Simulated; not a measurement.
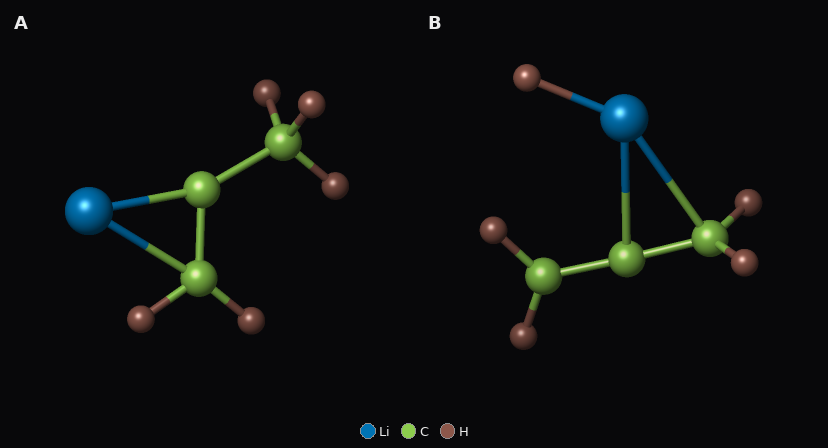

2 stationary structures of one formula. Geometries: PBE0-D4/def2-TZVP. Electronic energies: RHF-CCSD(T) (frozen core)/def2-TZVPP, without zero-point energy. No frequency run is at hand to confirm each as a minimum. Each is one conformer, not always the lowest.

> Rank them by energy, lowest first.

A is lowest; B lies 127.3 kJ/mol above it.

Time and hardware: of two timed runs behind this (CCSD(T)/def2-TZVPP), the shorter took 45 s of wall time and the longer 47 s, on 2 threads of Arm Neoverse V1. Shared hosts; development build.
